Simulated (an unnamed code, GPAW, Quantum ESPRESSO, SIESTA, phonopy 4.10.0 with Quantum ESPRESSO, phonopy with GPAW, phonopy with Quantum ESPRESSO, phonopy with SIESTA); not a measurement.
# LaSbTe3 (Pm-3m): zone-centre modes from displaced atoms

Aim: the zone-centre modes of LaSbTe3 (Pm-3m) from the forces on displaced atoms, in more than one program.

Method: DFT LDA, scalar-relativistic, plane waves, JTH PAW pseudopotentials (first level), in Quantum ESPRESSO 7.5.

The structure was built from a prototype and need not be the compound's stable phase.

### Step 1. The starting structure

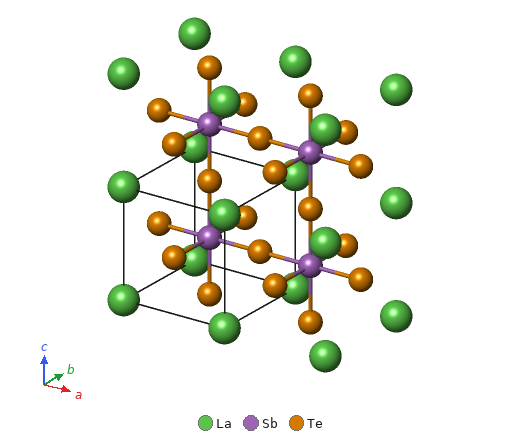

The cell as given, from a free direction (lanthanum green, antimony purple, tellurium orange). 2×1×2 cells are drawn. Some periodic images of atoms are drawn too.

Coordinates:

```cif
data_structure
_symmetry_space_group_name_H-M 'Pm-3m'
_symmetry_Int_Tables_number 221
_cell_length_a 5.7618
_cell_length_b 5.7618
_cell_length_c 5.7618
_cell_angle_alpha 90.000
_cell_angle_beta 90.000
_cell_angle_gamma 90.000
_cell_volume 191.28
loop_
_atom_site_label
_atom_site_type_symbol
_atom_site_symmetry_multiplicity
_atom_site_Wyckoff_symbol
_atom_site_fract_x
_atom_site_fract_y
_atom_site_fract_z
_atom_site_occupancy
La1 La 1 a 0.00000 0.00000 0.00000 1
Sb1 Sb 1 b 0.50000 0.50000 0.50000 1
Te1 Te 3 c 0.50000 0.50000 0.00000 1
```

### Step 2. A first look

A cheap run with smearing and empty bands tells whether the crystal has a gap, which sets the smearing width and the k meshes later on.

This step: DFT PBEsol, scalar-relativistic, plane waves, PAW; PAW set soft_1 (unnamed code).

Input file input.yaml:

```yaml
crystal:
  lattice:
    - [5.7618, 0.0, 0.0]
    - [0.0, 5.7618, 0.0]
    - [0.0, 0.0, 5.7618]
  atoms:
    - { symbol: La, position: [0.0, 0.0, 0.0] }
    - { symbol: Sb, position: [0.5, 0.5, 0.5] }
    - { symbol: Te, position: [0.5, 0.5, 0.0] }
    - { symbol: Te, position: [0.5, 0.0, 0.5] }
    - { symbol: Te, position: [0.0, 0.5, 0.5] }
kpoints:
  mp_grid: { grid: [4, 4, 4] }
hamiltonian:
  xc: pbesol
  pseudopotentials: { kind: paw, paw: { folder: soft_1 }, xc_functional: pbe }
scf:
  occupations: { method: gaussian, width: 0.1 }
output:
  forces: true
  stress: true
  eigenvalues: true
```

Launch:

```bash
> dft run input.yaml --threads 4 --pin off --max-ram 9216MiB --backend cpu --events-out ev --progress --plain --runs-dir out
```

Numbers of over 12 decimals in the logs are rounded to 6 here.

Log:

```text
Engine: dft, aarch64-unknown-linux-gnu
Pseudopotentials: kind: paw
Pseudopotential: La, paw, valence charge 11, recommended cutoff 420 eV (normal), soft_1/La.paw
Pseudopotential: Sb, paw, valence charge 15, recommended cutoff 420 eV (normal), soft_1/Sb.paw
Pseudopotential: Te, paw, valence charge 16, recommended cutoff 420 eV (normal), soft_1/Te.paw
Functional definition: PBEsol
  exchange = pbesol_x
  correlation = pbesol_c
Crystal: 5 atoms, lattice volume = 191.282 Å³
Basis set: ecut = 420 eV, 3743 PW (Γ), exchange–correlation on 80×80×80 points (8 copies of the dense FFT grid, shifted against one another)
Bands: 45, of which v1, the nominal top of the filled ones, is band 37 counted from 1 (36 counted from 0)
Symmetry: 48 space group operations
Space group: Pm-3m (ITA 221), of the structure as read, at distance tolerance 5.8e-5 Å
k-points: 10 of 64
[...]
--- Forces (eV/Å), atoms counted from 1 ---
  atom   1  La    -0.00000000     0.00000000     0.00000000
  atom   2  Sb     0.00000000    -0.00000000     0.00000000
  atom   3  Te     0.00000000    -0.00000000    -0.00000000
  atom   4  Te     0.00000000    -0.00000000     0.00000000
  atom   5  Te     0.00000000    -0.00000000     0.00000000
  max |Σ_I F_I| component: 9.22e-29 eV/Å
--- Stress (GPa, compression-positive) ---
       -2.841009       0.000000       0.000000
       -0.000000      -2.841009       0.000000
        0.000000       0.000000      -2.841009
  P = ⅓ Tr σ = -2.8410 GPa (-28.410 kbar)
--- Band table (eV; the first three rows and the last of 10) ---
  k-point 0: bands = [... 33 lower, 6.7016, 6.8813, 6.8813, 6.8813, 8.3117, 8.3392, 8.3392, 8.3392, ... 4 higher]
  k-point 1: bands = [... 33 lower, 6.3437, 6.3788, 6.6767, 6.6767, 8.2881, 8.3027, 8.3122, 8.3167, ... 4 higher]
  k-point 2: bands = [... 33 lower, 6.0384, 6.5140, 6.5140, 7.5347, 8.0224, 8.2954, 8.2990, 8.3016, ... 4 higher]
  k-point 9: bands = [... 33 lower, 7.8116, 7.8116, 7.8116, 7.8525, 7.8525, 7.8525, 8.2391, 8.2919, ... 4 higher]
[key lines of the parts left out:]
SCF converged after 14 iterations
Free energy (F): -33275.340821 eV
Fermi energy:    8.027348 eV
```

The job ended after 2.2 s (4 threads of Arm Neoverse V1, shared host; peak memory 0.56 GiB).

Worked out from the results:

```yaml
pressure: -2.841 GPa
volume_per_atom: 38.26 Å³
gap_on_the_k_mesh: 0 eV
```

No gap opens on this mesh, so smearing is kept; the start stands at -2.8 GPa.

### Step 3. The level's own cell, Quantum ESPRESSO LDA

A level has its own equilibrium cell, which is sought here; levels that aren't relaxed below take the first one's cell. Plane waves with JTH PAW potentials: the basis doesn't move with the atoms and converges with the cutoff.

This step: DFT LDA, scalar-relativistic, plane waves, JTH PAW pseudopotentials (Quantum ESPRESSO 7.5).

Input file relax.py:

```python
import os
import numpy as np
from ase.io import read, write
from ase.calculators.espresso import Espresso, EspressoProfile
from ase.constraints import FixSymmetry
from ase.optimize import BFGS
from ase.filters import FrechetCellFilter

def calculator(label):
    return Espresso(profile=EspressoProfile(command='mpirun -n 4 pw.x -nk 4', pseudo_dir=os.path.abspath('pseudo')), directory=label,
                    pseudopotentials={'La': 'La.upf', 'Sb': 'Sb.upf', 'Te': 'Te.upf'}, kpts=(6, 6, 6),
                    input_data=dict(ecutwfc=54.0, ecutrho=270.0, occupations='smearing', smearing='fd', degauss=0.00735, conv_thr=1e-10,
                                    mixing_beta=0.7, electron_maxstep=200, tprnfor=True, tstress=True, disk_io='none'))

atoms = read('POSCAR')
atoms.set_constraint(FixSymmetry(atoms, symprec=1e-3))
atoms.calc = calculator('relax')
opt = BFGS(FrechetCellFilter(atoms), trajectory='relax.traj')
if not opt.run(fmax=0.002, steps=80):
    raise RuntimeError('relaxation not converged')
print('cell', atoms.cell.cellpar().round(4), 'volume per atom', round(atoms.get_volume() / len(atoms), 4))
```

Input file POSCAR:

```
La Sb Te
 1.0000000000000000
     5.7618000000000000    0.0000000000000000    0.0000000000000000
     0.0000000000000000    5.7618000000000000    0.0000000000000000
     0.0000000000000000    0.0000000000000000    5.7618000000000000
 La  Sb  Te 
   1   1   3
Direct
  0.0000000000000000  0.0000000000000000  0.0000000000000000
  0.5000000000000000  0.5000000000000000  0.5000000000000000
  0.5000000000000000  0.5000000000000000  0.0000000000000000
  0.5000000000000000  0.0000000000000000  0.5000000000000000
  0.0000000000000000  0.5000000000000000  0.5000000000000000
```

Launch:

```bash
> python relax.py
```

Log:

```text
[clock times left out]
Step          Energy          fmax
BFGS:    0   -26722.380920        0.953691
BFGS:    1   -26722.418203        0.885410
BFGS:    2   -26722.621593        0.150849
BFGS:    3   -26722.627241        0.018998
BFGS:    4   -26722.627234        0.000127
cell [ 5.572  5.572  5.572 90.    90.    90.   ] volume per atom 34.5996
```

The steps of the relaxation:

```
step  energy less that of the first step (eV)  volume (Å³)
   1                                   0.0000       191.28
   2                                  -0.0373       189.72
   3                                  -0.2407       170.64
   4                                  -0.2463       173.30
   5                                  -0.2463       173.00
```

| conventional cell, symmetrised | before | after | change |
| --- | --- | --- | --- |
| a (Å) | 5.762 | 5.572 | -3.3 % |
| b (Å) | 5.762 | 5.572 | -3.3 % |
| c (Å) | 5.762 | 5.572 | -3.3 % |
| volume (Å³/atom) | 38.26 | 34.60 | -9.6 % |

Final coordinates:

```cif
data_structure
_symmetry_space_group_name_H-M 'P 1'
_symmetry_Int_Tables_number 1
_cell_length_a 5.5720
_cell_length_b 5.5720
_cell_length_c 5.5720
_cell_angle_alpha 90.000
_cell_angle_beta 90.000
_cell_angle_gamma 90.000
_cell_volume 173.00
loop_
_atom_site_label
_atom_site_type_symbol
_atom_site_fract_x
_atom_site_fract_y
_atom_site_fract_z
_atom_site_occupancy
La1 La 0.00000 0.00000 0.00000 1
Sb2 Sb 0.50000 0.50000 0.50000 1
Te3 Te 0.50000 0.50000 0.00000 1
Te4 Te 0.50000 0.00000 0.50000 1
Te5 Te 0.00000 0.50000 0.50000 1
```

Numbers from this step:

```
volume per atom : 34.60 Å³
```

The cutoff is raised for this step, since the stress converges more slowly than the forces and a low one would shrink the cell.

### Step 4. Displaced cells, Quantum ESPRESSO LDA (own cell)

At the zone centre all cells move alike, so single atoms of the unit cell are moved, by 0.03 Å along the few directions that symmetry leaves unlike.

Input file forces.py:

```python
import os
import numpy as np
from ase.io import read, write
from ase.calculators.espresso import Espresso, EspressoProfile
from glob import glob

def calculator(label):
    return Espresso(profile=EspressoProfile(command='mpirun -n 4 pw.x -nk 4', pseudo_dir=os.path.abspath('pseudo')), directory=label,
                    pseudopotentials={'La': 'La.upf', 'Sb': 'Sb.upf', 'Te': 'Te.upf'}, kpts=(6, 6, 6),
                    input_data=dict(ecutwfc=40.0, ecutrho=200.0, occupations='smearing', smearing='fd', degauss=0.00735, conv_thr=1e-10,
                                    mixing_beta=0.7, electron_maxstep=200, tprnfor=True, tstress=False, disk_io='none'))

forces = []
for name in sorted(glob('POSCAR-*')):
    atoms = read(name, format='vasp')
    atoms.calc = calculator(name.replace('POSCAR', 'disp'))
    forces.append(atoms.get_forces())
    print(name, 'energy', round(atoms.get_potential_energy(), 6), 'eV  largest force', round(float(abs(forces[-1]).max()), 5), 'eV/A', flush=True)
np.save('forces.npy', np.array(forces))
```

Input file POSCAR:

```
La Sb Te
 1.0000000000000000
     5.5720311999999970    0.0000000000000000    0.0000000000000000
     0.0000000000000000    5.5720311999999970    0.0000000000000000
     0.0000000000000000    0.0000000000000000    5.5720311999999970
 La  Sb  Te 
   1   1   3
Direct
  0.0000000000000000  0.0000000000000000  0.0000000000000000
  0.5000000000000000  0.5000000000000000  0.5000000000000000
  0.5000000000000000  0.5000000000000000  0.0000000000000000
  0.5000000000000000  0.0000000000000000  0.5000000000000000
  0.0000000000000000  0.5000000000000000  0.5000000000000000
```

Input file displace.py:

```python
import phonopy
from phonopy.interface.calculator import read_crystal_structure, write_supercells_with_displacements

cell, info = read_crystal_structure('POSCAR', interface_mode='vasp')
ph = phonopy.Phonopy(cell, supercell_matrix=[1, 1, 1], primitive_matrix='P')
ph.generate_displacements(distance=0.03)
write_supercells_with_displacements('vasp', ph.supercell, ph.supercells_with_displacements)
ph.save('phonopy_disp.yaml')
print(len(ph.supercells_with_displacements), 'displaced supercells of', len(ph.supercell), 'atoms')
```

Launch:

```bash
> python displace.py
> python forces.py
```

Log:

```text
POSCAR-001 energy -26722.619014 eV  largest force 0.06982 eV/A
POSCAR-002 energy -26722.617855 eV  largest force 0.10231 eV/A
POSCAR-003 energy -26722.616849 eV  largest force 0.14501 eV/A
```

The largest force components lie between 0.070 and 0.15 eV/Å. The forces are taken at 40 Ry, well under the cutoff of the relaxation, so they carry a larger basis error.

### Step 5. Force constants by phonopy, Quantum ESPRESSO LDA (own cell)

Forces over shifts give the constants, symmetry fills in the rest, and the drift of the forces is removed so that the acoustic modes vanish at Γ.

Input file phonons.py:

```python
import numpy as np
import phonopy

ph = phonopy.load('phonopy_disp.yaml', produce_fc=False, is_nac=False)
f = np.load('forces.npy')
ph.forces = f - f.mean(axis=1, keepdims=True)
ph.produce_force_constants()
ph.symmetrize_force_constants()
ph.run_qpoints([[0, 0, 0]])
print('THz', np.round(ph.qpoints.frequencies[0], 3))
ph.set_irreps([0, 0, 0], degeneracy_tolerance=0.05)
ph.show_irreps()
```

Launch:

```bash
> python phonons.py
```

Log:

```text
THz [-2.906 -2.906 -2.906 -2.111 -2.111 -2.111 -1.553 -1.553 -1.553 -0.
 -0.     0.     4.208  4.208  4.208]

-------------------------------
  Irreducible representations
-------------------------------
q-point: [0. 0. 0.]
Point group: m-3m
Point group at q-point: m-3m

Original rotation matrices:

     1         2         3         4         5         6
 --------  --------  --------  --------  --------  --------
  1  0  0  -1  0  0   0 -1  0   0  1  0  -1  0  0   1  0  0
  0  1  0   0 -1  0   1  0  0  -1  0  0   0 -1  0   0  1  0
  0  0  1   0  0 -1   0  0  1   0  0 -1   0  0  1   0  0 -1

     7         8         9        10        11        12
 --------  --------  --------  --------  --------  --------
  0  1  0   0 -1  0   1  0  0  -1  0  0   0 -1  0   0  1  0
 -1  0  0   1  0  0   0 -1  0   0  1  0  -1  0  0   1  0  0
  0  0  1   0  0 -1   0  0 -1   0  0  1   0  0 -1   0  0  1

    13        14        15        16        17        18
 --------  --------  --------  --------  --------  --------
 -1  0  0   1  0  0   0  1  0   0 -1  0   0  0  1   0  0 -1
  0  1  0   0 -1  0   1  0  0  -1  0  0   1  0  0  -1  0  0
  0  0 -1   0  0  1   0  0 -1   0  0  1   0  1  0   0 -1  0

    19        20        21        22        23        24
 --------  --------  --------  --------  --------  --------
  0  0  1   0  0 -1   0  0  1   0  0 -1   0  0  1   0  0 -1
  0 -1  0   0  1  0  -1  0  0   1  0  0   0  1  0   0 -1  0
  1  0  0  -1  0  0   0 -1  0   0  1  0  -1  0  0   1  0  0

    25        26        27        28        29        30
 --------  --------  --------  --------  --------  --------
  0  0 -1   0  0  1   0  0 -1   0  0  1   0  0 -1   0  0  1
  1  0  0  -1  0  0   0 -1  0   0  1  0  -1  0  0   1  0  0
  0 -1  0   0  1  0  -1  0  0   1  0  0   0  1  0   0 -1  0

    31        32        33        34        35        36
 --------  --------  --------  --------  --------  --------
  0  0 -1   0  0  1   0  1  0   0 -1  0   1  0  0  -1  0  0
[...]
37        38        39        40        41        42
 --------  --------  --------  --------  --------  --------
[...]
43        44        45        46        47        48
 --------  --------  --------  --------  --------  --------
[...]
Transformation matrix:

 1.000  0.000  0.000
 0.000  1.000  0.000
 0.000  0.000  1.000

Rotation matrices after transformation matrix:

     E         i        C4        S4       C4^2       sgh
 --------  --------  --------  --------  --------  --------
[...]
C4        S4       C4^2       sgh       C2        sgd
 --------  --------  --------  --------  --------  --------
[...]
C4^2       sgh       C2        sgd       C3        S6
 --------  --------  --------  --------  --------  --------
[...]
C2        sgd       C3        S6        C4        S4
 --------  --------  --------  --------  --------  --------
[...]
C3        S6        C2        sgd       C3        S6
 --------  --------  --------  --------  --------  --------
[...]
C4        S4        C3        S6        C4        S4
 --------  --------  --------  --------  --------  --------
[...]
0  1  0   0 -1  0   0  0  1   0  0 -1   0  0  1   0  0 -1
  1  0  0  -1  0  0   1  0  0  -1  0  0   0 -1  0   0  1  0

    C3        S6        C2        sgd       C3        S6
 --------  --------  --------  --------  --------  --------
  0 -1  0   0  1  0  -1  0  0   1  0  0   0 -1  0   0  1  0
  0  0  1   0  0 -1   0  0  1   0  0 -1   0  0 -1   0  0  1
 -1  0  0   1  0  0   0  1  0   0 -1  0   1  0  0  -1  0  0

    C2        sgd       C3        S6        C4        S4
 --------  --------  --------  --------  --------  --------
 -1  0  0   1  0  0   0  1  0   0 -1  0   1  0  0  -1  0  0
  0  0 -1   0  0  1   0  0 -1   0  0  1   0  0 -1   0  0  1
  0 -1  0   0  1  0  -1  0  0   1  0  0   0  1  0   0 -1  0

Character table:

  1 (  -2.906): T1u
    ( 3,   0.0) ( 3, 180.0) ( 1,   0.0) ( 1, 180.0) ( 1, 180.0) ( 1,   0.0)
    ( 1,   0.0) ( 1, 180.0) ( 1, 180.0) ( 1,   0.0) ( 1, 180.0) ( 1,   0.0)
    ( 1, 180.0) ( 1,   0.0) ( 1, 180.0) ( 1,   0.0) ( 0,   0.0) ( 0,   0.0)
    ( 1, 180.0) ( 1,   0.0) ( 0,   0.0) ( 0,   0.0) ( 1,   0.0) ( 1, 180.0)
    ( 0,   0.0) ( 0,   0.0) ( 1, 180.0) ( 1,   0.0) ( 0,   0.0) ( 0,   0.0)
    ( 1,   0.0) ( 1, 180.0) ( 0,   0.0) ( 0,   0.0) ( 1,   0.0) ( 1, 180.0)
    ( 0,   0.0) ( 0,   0.0) ( 1, 180.0) ( 1,   0.0) ( 0,   0.0) ( 0,   0.0)
    ( 1, 180.0) ( 1,   0.0) ( 0,   0.0) ( 0,   0.0) ( 1,   0.0) ( 1, 180.0)

  4 (  -2.111): T2u
    ( 3,   0.0) ( 3, 180.0) ( 1, 180.0) ( 1,   0.0) ( 1, 180.0) ( 1,   0.0)
    ( 1, 180.0) ( 1,   0.0) ( 1, 180.0) ( 1,   0.0) ( 1,   0.0) ( 1, 180.0)
    ( 1, 180.0) ( 1,   0.0) ( 1,   0.0) ( 1, 180.0) ( 0,   0.0) ( 0,   0.0)
    ( 1,   0.0) ( 1, 180.0) ( 0,   0.0) ( 0,   0.0) ( 1, 180.0) ( 1,   0.0)
    ( 0,   0.0) ( 0,   0.0) ( 1,   0.0) ( 1, 180.0) ( 0,   0.0) ( 0,   0.0)
    ( 1, 180.0) ( 1,   0.0) ( 0,   0.0) ( 0,   0.0) ( 1, 180.0) ( 1,   0.0)
    ( 0,   0.0) ( 0,   0.0) ( 1,   0.0) ( 1, 180.0) ( 0,   0.0) ( 0,   0.0)
    ( 1,   0.0) ( 1, 180.0) ( 0,   0.0) ( 0,   0.0) ( 1, 180.0) ( 1,   0.0)

  7 (  -1.553): T1u
[...]
10 (  -0.000): T1u
[...]
13 (   4.208): T1u
    ( 3,   0.0) ( 3, 180.0) ( 1,   0.0) ( 1, 180.0) ( 1, 180.0) ( 1,   0.0)
    ( 1,   0.0) ( 1, 180.0) ( 1, 180.0) ( 1,   0.0) ( 1, 180.0) ( 1,   0.0)
    ( 1, 180.0) ( 1,   0.0) ( 1, 180.0) ( 1,   0.0) ( 0,   0.0) ( 0,   0.0)
    ( 1, 180.0) ( 1,   0.0) ( 0,   0.0) ( 0,   0.0) ( 1,   0.0) ( 1, 180.0)
    ( 0,   0.0) ( 0,   0.0) ( 1, 180.0) ( 1,   0.0) ( 0,   0.0) ( 0,   0.0)
    ( 1,   0.0) ( 1, 180.0) ( 0,   0.0) ( 0,   0.0) ( 1,   0.0) ( 1, 180.0)
    ( 0,   0.0) ( 0,   0.0) ( 1, 180.0) ( 1,   0.0) ( 0,   0.0) ( 0,   0.0)
    ( 1, 180.0) ( 1,   0.0) ( 0,   0.0) ( 0,   0.0) ( 1,   0.0) ( 1, 180.0)
```

Numbers from this step:

| Property | Result |
| --- | --- |
| highest optical zone-centre mode (no LO-TO term) | 140.4 cm⁻¹ |
| lowest optical zone-centre mode | -96.94 cm⁻¹ |

No LO-TO term; unit eigenvectors of the mass-weighted matrix. The modes at Γ (shares of kinetic energy by element, %) (negative means imaginary):

| mode | frequency (cm⁻¹) | symmetry | La % | Sb % | Te % |
| --- | --- | --- | --- | --- | --- |
| 1 | -96.9 | T1u | 38 | 14 | 49 |
| 2 | -96.9 | T1u | 38 | 14 | 49 |
| 3 | -96.9 | T1u | 38 | 14 | 49 |
| 4 | -70.4 | T2u | 0 | 0 | 100 |
| 5 | -70.4 | T2u | 0 | 0 | 100 |
| 6 | -70.4 | T2u | 0 | 0 | 100 |
| 7 | -51.8 | T1u | 40 | 51 | 9 |
| 8 | -51.8 | T1u | 40 | 51 | 9 |
| 9 | -51.8 | T1u | 40 | 51 | 9 |
| 10 | 0.0 | T1u | 22 | 19 | 59 |
| 11 | 0.0 | T1u | 22 | 19 | 59 |
| 12 | 0.0 | T1u | 22 | 19 | 59 |
| 13 | 140.4 | T1u | 0 | 16 | 83 |
| 14 | 140.4 | T1u | 0 | 16 | 83 |
| 15 | 140.4 | T1u | 0 | 16 | 83 |

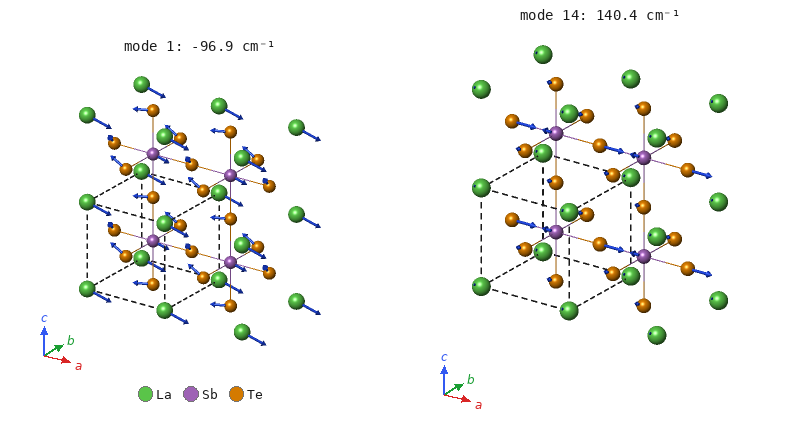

Displacement patterns of modes 1 and 14 at Γ; arrows are exaggerated. 2×1×2 cells are drawn. Some periodic images of atoms are drawn too.

The lowest optical mode at Γ is imaginary, 97i cm⁻¹.

### Step 6. The level's own cell, GPAW LDA

A level has its own equilibrium cell, which is sought here; levels that aren't relaxed below take the first one's cell. Plane waves don't move with the atoms and converge with the cutoff; the PAW setups add fixed atomic parts.

This step: DFT LDA, scalar-relativistic, plane waves, GPAW PAW setups (GPAW 26.7.0).

Input file relax.py:

```python
import os
import numpy as np
from ase.io import read, write
from gpaw import GPAW, PW, FermiDirac
from ase.constraints import FixSymmetry
from ase.optimize import BFGS
from ase.filters import FrechetCellFilter

def calculator(label):
    return GPAW(mode=PW(650), xc='LDA', kpts={'size': (6, 6, 6), 'gamma': True}, occupations=FermiDirac(0.1),
                convergence={'forces': 1e-4, 'density': 1e-7}, maxiter=200, txt=label + '.txt')

atoms = read('POSCAR')
atoms.set_constraint(FixSymmetry(atoms, symprec=1e-3))
atoms.calc = calculator('relax')
opt = BFGS(FrechetCellFilter(atoms), trajectory='relax.traj')
if not opt.run(fmax=0.002, steps=80):
    raise RuntimeError('relaxation not converged')
print('cell', atoms.cell.cellpar().round(4), 'volume per atom', round(atoms.get_volume() / len(atoms), 4))
```

POSCAR is that of step 4.

Launch:

```bash
> mpirun -n 4 gpaw python relax.py
```

Log:

```text
[clock times left out]
Step          Energy          fmax
BFGS:    0      -23.417769        0.073729
BFGS:    1      -23.417980        0.067066
BFGS:    2      -23.418971        0.000590
cell [ 5.5591  5.5591  5.5591 90.     90.     90.    ] volume per atom 34.3584
cell [ 5.5591  5.5591  5.5591 90.     90.     90.    ] volume per atom 34.3584
cell [ 5.5591  5.5591  5.5591 90.     90.     90.    ] volume per atom 34.3584
cell [ 5.5591  5.5591  5.5591 90.     90.     90.    ] volume per atom 34.3584
```

Step by step:

```
step  energy less that of the first step (eV)  volume (Å³)
   1                                   0.0000       173.00
   2                                  -0.0002       172.89
   3                                  -0.0012       171.79
```

```csv
"conventional cell, symmetrised",before,after,change
a (Å),5.572,5.559,-0.2 %
b (Å),5.572,5.559,-0.2 %
c (Å),5.572,5.559,-0.2 %
volume (Å³/atom),34.60,34.36,-0.7 %
```

The relaxed structure:

```
CELL_PARAMETERS angstrom
5.55906 0.00000 0.00000
0.00000 5.55906 0.00000
0.00000 0.00000 5.55906
ATOMIC_POSITIONS crystal
La 0.00000 0.00000 0.00000
Sb 0.50000 0.50000 0.50000
Te 0.50000 0.50000 0.00000
Te 0.50000 0.00000 0.50000
Te 0.00000 0.50000 0.50000
```

Worked out from the results:

* volume per atom: 34.36 Å³

Its volume is 0.7 % below that of the first level. The cutoff is raised for this step, since the stress converges more slowly than the forces and a low one would shrink the cell.

[end of part 1 of 3]

[Host names and launcher messages were left out of these logs when they were recorded.]

[Logs are printed without paths, hosts, clocks, repeated set-up lines and the standing remarks that a program may print on its own settings, such as how far it seeks lower states.]

[Hosts, paths, dates, database ids (printed as entryN), source tags and the programs' standing remarks are cut or masked in the printed files.]
